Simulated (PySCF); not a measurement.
# C2H3F2 (SMILES [CH2]C(F)F): UCCSD(T)/ANO-RCC-VDZP (sfX2C)

What is the vertical ionisation energy of C2H3F2 at UCCSD(T)/ANO-RCC-VDZP (sfX2C)? The job is set up through a Python script.

The results are computed with PySCF 2.14.0.

**1. Starting point**

The species is C2H3F2 (7 atoms), meant as a doublet with charge 0. As SMILES, `[CH2]C(F)F`. The shape is that of a PBE0-D4/def2-TZVP optimisation. This is one conformer, not always the lowest.

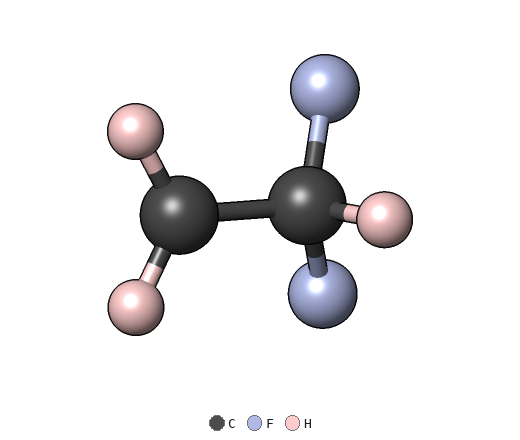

The structure, seen from a chosen angle (carbon dark grey, fluorine light blue, hydrogen pink).

**2. A single-point energy at UCCSD(T)/ANO-RCC-VDZP (sfX2C)**

File input.py:

```python
# [CH2]C(F)F
from pyscf import gto, cc

molecule = gto.M(
    atom='''
C       -0.468000       0.743100      -0.025100
C        0.348800      -0.483100      -0.009500
F        0.499900      -0.944400       1.262800
F       -0.245800      -1.466400      -0.738900
H       -1.057400       0.978000      -0.899700
H       -0.376000       1.451700       0.785400
H        1.359700      -0.346900      -0.420900
''',
    basis='ano-rcc-vdzp',
    max_memory=1860,
    spin=1,
    verbose=4,
)

hf = molecule.UHF()
hf = hf.x2c()
hf.conv_tol = 1e-10
hf.kernel()
if not hf.converged:
    hf = hf.newton().run(hf.mo_coeff, hf.mo_occ)

mycc = cc.CCSD(hf, frozen=4)
mycc.kernel()
e_t = mycc.ccsd_t()
e_final = mycc.e_tot + e_t
print('E(%s) = %.9f' % ('CCSD(T)', e_final))
```

The run is started by

```console
OMP_NUM_THREADS=1 python input.py
```

Log:

```text
PySCF version 2.14.0

[INPUT] num. atoms = 7
[INPUT] num. electrons = 33
[INPUT] charge = 0
[INPUT] spin (= nelec alpha-beta = 2S) = 1
[INPUT] symmetry False subgroup None
[INPUT] Mole.unit = angstrom
[INPUT] Symbol           X                Y                Z      unit          X                Y                Z       unit  Magmom
[INPUT]  1 C     -0.468000000000   0.743100000000  -0.025100000000 AA   -0.884391826296   1.404255483164  -0.047432125727 Bohr   0.0
[INPUT]  2 C      0.348800000000  -0.483100000000  -0.009500000000 AA    0.659136472248  -0.912926690777  -0.017952398183 Bohr   0.0
[INPUT]  3 F      0.499900000000  -0.944400000000   1.262800000000 AA    0.944674089670  -1.784657352039   2.386346150101 Bohr   0.0
[INPUT]  4 F     -0.245800000000  -1.466400000000  -0.738900000000 AA   -0.464494681418  -2.771094389062  -1.396318633441 Bohr   0.0
[INPUT]  5 H     -1.057400000000   0.978000000000  -0.899700000000 AA   -1.998196404115   1.848152149825  -1.700186594271 Bohr   0.0
[INPUT]  6 H     -0.376000000000   1.451700000000   0.785400000000 AA   -0.710537022836   2.743315415031   1.484190898233 Bohr   0.0
[INPUT]  7 H      1.359700000000  -0.346900000000  -0.420900000000 AA    2.569460611571  -0.655545992612  -0.795385725829 Bohr   0.0

nuclear repulsion = 124.039882151512
number of shells = 18
number of NR pGTOs = 304
number of NR cGTOs = 71
basis = ano-rcc-vdzp
ecp = {}

******** <class 'pyscf.x2c.sfx2c1e.sfX2C1eUHF'> ********
method = sfX2C1eUHF
initial guess = minao
damping factor = 0
level_shift factor = 0
DIIS = <class 'pyscf.scf.diis.CDIIS'>
diis_start_cycle = 1
diis_space = 8
diis_damp = 0
SCF conv_tol = 1e-10
SCF conv_tol_grad = None
SCF max_cycles = 50
direct_scf = True
direct_scf_tol = 1e-13
number electrons alpha = 17  beta = 16

[... 58 lines left out ...]
[... the frontier-level lines of each cycle are left out ...]
cycle= 14 E= -276.620492776609  delta_E= -2.5e-11  |g|= 2.45e-06  |ddm|= 8.7e-06
Extra cycle  E= -276.620492776614  delta_E= -4.89e-12  |g|= 1.6e-06  |ddm|= 3.58e-06
converged SCF energy = -276.620492776614  <S^2> = 0.76167979  2S+1 = 2.0116459

******** <class 'pyscf.cc.uccsd.UCCSD'> ********
CC2 = 0
CCSD nocc = (np.int64(13), np.int64(12)), nmo = (67, 67)
frozen orbitals 4
max_cycle = 50
direct = 0
conv_tol = 1e-07
conv_tol_normt = 1e-06
diis_space = 6
diis_start_cycle = 0
diis_start_energy_diff = 1e+09
Init t2, MP2 energy = -0.633684534886943
Init E_corr(UCCSD) = -0.633684534888622
cycle = 1  E_corr(UCCSD) = -0.6390260318522  dE = -0.00534149696  norm(t1,t2) = 0.0985871
cycle = 2  E_corr(UCCSD) = -0.656266871002474  dE = -0.0172408392  norm(t1,t2) = 0.0280801
cycle = 3  E_corr(UCCSD) = -0.656309068649267  dE = -4.21976468e-05  norm(t1,t2) = 0.0144935
cycle = 4  E_corr(UCCSD) = -0.658641953258572  dE = -0.00233288461  norm(t1,t2) = 0.00577388
cycle = 5  E_corr(UCCSD) = -0.658715851263271  dE = -7.38980047e-05  norm(t1,t2) = 0.00166761
cycle = 6  E_corr(UCCSD) = -0.658600293670246  dE = 0.000115557593  norm(t1,t2) = 0.000718346
cycle = 7  E_corr(UCCSD) = -0.658604540617964  dE = -4.24694772e-06  norm(t1,t2) = 0.000195075
cycle = 8  E_corr(UCCSD) = -0.658611473331949  dE = -6.93271399e-06  norm(t1,t2) = 8.41742e-05
cycle = 9  E_corr(UCCSD) = -0.658613622308212  dE = -2.14897626e-06  norm(t1,t2) = 3.74476e-05
cycle = 10  E_corr(UCCSD) = -0.658613481381097  dE = 1.40927115e-07  norm(t1,t2) = 1.34062e-05
cycle = 11  E_corr(UCCSD) = -0.658613139025156  dE = 3.42355942e-07  norm(t1,t2) = 5.35679e-06
cycle = 12  E_corr(UCCSD) = -0.658613056037618  dE = 8.29875375e-08  norm(t1,t2) = 2.49688e-06
cycle = 13  E_corr(UCCSD) = -0.658613008968153  dE = 4.70694657e-08  norm(t1,t2) = 1.05296e-06
cycle = 14  E_corr(UCCSD) = -0.658612995729798  dE = 1.32383547e-08  norm(t1,t2) = 4.93241e-07
UCCSD converged
E(UCCSD) = -277.2791057723435  E_corr = -0.6586129957297978
UCCSD(T) correction = -0.0169299186855079
E(CCSD(T)) = -277.296035691
```

Run time: 33 s. Hardware: 1 thread of AMD EPYC 9R45 (Zen 5), shared host; peak memory 0.94 GiB.

**3. The singlet cation, same level**

File geometry.xyz:

```xyz
7
C2H3F2
C     -0.468000     0.743100    -0.025100
C      0.348800    -0.483100    -0.009500
F      0.499900    -0.944400     1.262800
F     -0.245800    -1.466400    -0.738900
H     -1.057400     0.978000    -0.899700
H     -0.376000     1.451700     0.785400
H      1.359700    -0.346900    -0.420900
```

File job.py:

```python
from pyscf import gto, scf, cc

mol = gto.Mole()
mol.atom = 'geometry.xyz'
mol.max_memory = 1860
mol.basis = 'ano-rcc-vdzp'
mol.verbose = 3
mol.charge = 1
mol.build()

calc0 = scf.RHF(mol)
calc0 = calc0.x2c()
calc0.conv_tol = 1e-10
calc0.kernel()
if not calc0.converged:
    calc0 = calc0.newton().run(calc0.mo_coeff, calc0.mo_occ)

mycc = cc.CCSD(calc0, frozen=4)
mycc.kernel()
e_t = mycc.ccsd_t()
e_tot = mycc.e_tot + e_t
print('Final energy', e_tot)
```

The run is started by

```console
OMP_NUM_THREADS=1 python job.py
```

Log:

```text
converged SCF energy = -276.266665130551
E(CCSD) = -276.9075591339363  E_corr = -0.6408940033848383
CCSD(T) correction = -0.0171049160669662
Final energy -276.9246640500033
```

Wall time 11 s (1 thread of AMD EPYC 9R45 (Zen 5), shared host); peak memory 0.29 GiB.

**4. Results**

Level: UCCSD(T)/ANO-RCC-VDZP (sfX2C), 4 core orbitals frozen.

```
                                                                  quantity          value
                                              doublet C2H3F2: total energy  -277.29604 Eh
                      doublet C2H3F2: dipole moment (Hartree–Fock density)         2.75 D
doublet C2H3F2: HOMO energy (Hartree–Fock orbitals) (highest over α and β)      -11.27 eV
 doublet C2H3F2: LUMO energy (Hartree–Fock orbitals) (lowest over α and β)        2.37 eV
               doublet C2H3F2: correlation energy (4 core orbitals frozen)     -675.5 mEh
                                            doublet C2H3F2: (T) correction     -16.93 mEh
                         doublet C2H3F2: ⟨S²⟩ of the reference determinant          0.762
                                             doublet C2H3F2: T1 diagnostic          0.012
                                              singlet cation: total energy  -276.92466 Eh
                       singlet cation: HOMO energy (Hartree–Fock orbitals)      -21.84 eV
                       singlet cation: LUMO energy (Hartree–Fock orbitals)       -8.10 eV
                     singlet cation: HOMO–LUMO gap (Hartree–Fock orbitals)       13.73 eV
               singlet cation: correlation energy (4 core orbitals frozen)     -658.0 mEh
                                            singlet cation: (T) correction     -17.10 mEh
                                             singlet cation: T1 diagnostic          0.016
                        vertical ionisation energy (to the singlet cation)      10.106 eV
```

What this shows: Removing an electron at fixed nuclei costs 10.11 eV (233 kcal/mol). Only the singlet of the ionised species was computed; a triplet could lie lower. Mulliken charges (doublet C2H3F2) of the mean-field density run from -0.34 on F3 to +0.72 on C2; they depend strongly on the basis. The triples (doublet C2H3F2) make up 2.5 % of the correlation energy. The triples (singlet cation) make up 2.6 % of the correlation energy.
